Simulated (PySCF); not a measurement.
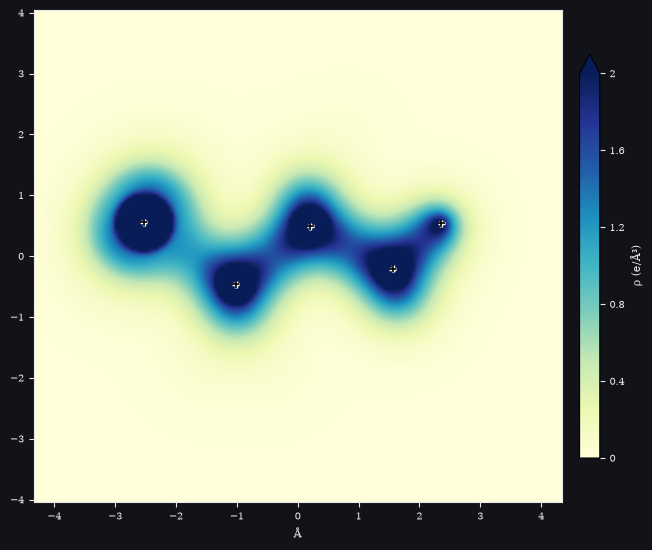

The total electron density on a plane through atoms (crosses mark nuclei in the plane).

Theory: PySCF 2.14.0, PBE0/def2-SVPD, SCF density, gas phase.

Candidates:
A. C₆H₁₃S (SMILES CC(C)C(C)(C)[S-]) (charge −1)
B. C₃H₁₀FNSi₂ (SMILES FC[C@H]1C[SiH2]N[SiH2]1)

Which candidate gave the map?

Answer. Candidate A: C₆H₁₃S on the plane of atoms C2, C4 and S7, which holds C, S and H. C–C (1.53 Å): the density is about 1.6 e/Å³ at the midpoint. C–S (1.83 Å): the density is about 1.2 e/Å³ at the midpoint.

Of two timed runs behind this (TDDFT PBE0/def2-SVPD; inputs of 17 to 20 atoms), the shorter took 36 s of wall time and the longer 52 s, on one thread of Arm Neoverse V1 or Arm Neoverse V2. The hosts were shared with other jobs.
